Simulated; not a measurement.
Input file:

```
crystal:
  periodic: [false, false, false]
  atoms:
    - { symbol: Ge, position_ang: [0.246212, -0.038992, 0.139805] }
    - { symbol: Ge, position_ang: [0.163296, 0.024845, 2.545924] }
    - { symbol: H, position_ang: [-1.242005, -0.253372, 3.11462] }
    - { symbol: H, position_ang: [1.095969, -1.03197, 3.144218] }
    - { symbol: H, position_ang: [0.587765, 1.408746, 3.039561] }
    - { symbol: H, position_ang: [1.706409, 0.043206, -0.32468] }
    - { symbol: F, position_ang: [-0.480057, 1.438901, -0.414004] }
    - { symbol: H, position_ang: [-0.463218, -1.214459, -0.519934] }
    - { symbol: F, position_ang: [-2.545853, -0.159833, 0.853887] }
    - { symbol: H, position_ang: [-2.474217, -0.100273, 1.767202] }
basis:
  gaussian: { orbitals: def2-SVP }
hamiltonian:
  xc: { name: BHLYP }
relax:
  f_tol: 0.03
  max_steps: 50
output:
  orbitals: {}
```

Run with:

```sh
dft run input.yaml --threads 4 --pin off --max-ram 5120MiB --backend cpu --events-out ev --progress --plain --runs-dir out
```

The fields are those of the run's last geometry, not of the input's.

Method: RKS BHLYP/def2-SVP.

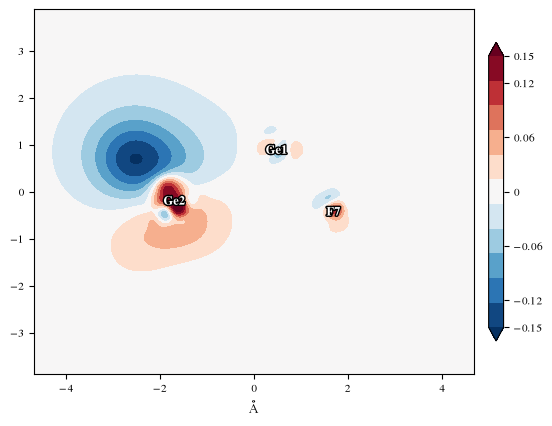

FGe₂H₅···HF. The HOMO−1 on the plane of atoms Ge2, Ge1 and F7 (values in Å⁻³ᐟ²; the overall sign is arbitrary).

Q: Where does this orbital lie, and at what energy?

A: Its weight (Hirshfeld) is mainly on Ge2 (about 25 %), H4 (about 20 %), Ge1 (about 15 %), H5 (about 10 %), H6 (about 10 %) and H8 (about 10 %). Its energy is −10.90 eV.

A run of the BHLYP/def2-SVP relaxation behind this (10 atoms in its input) took 72 s on 4 threads of Arm Neoverse V2, with a peak memory of 0.34 GiB. The host was shared with other jobs. The program was a development build.
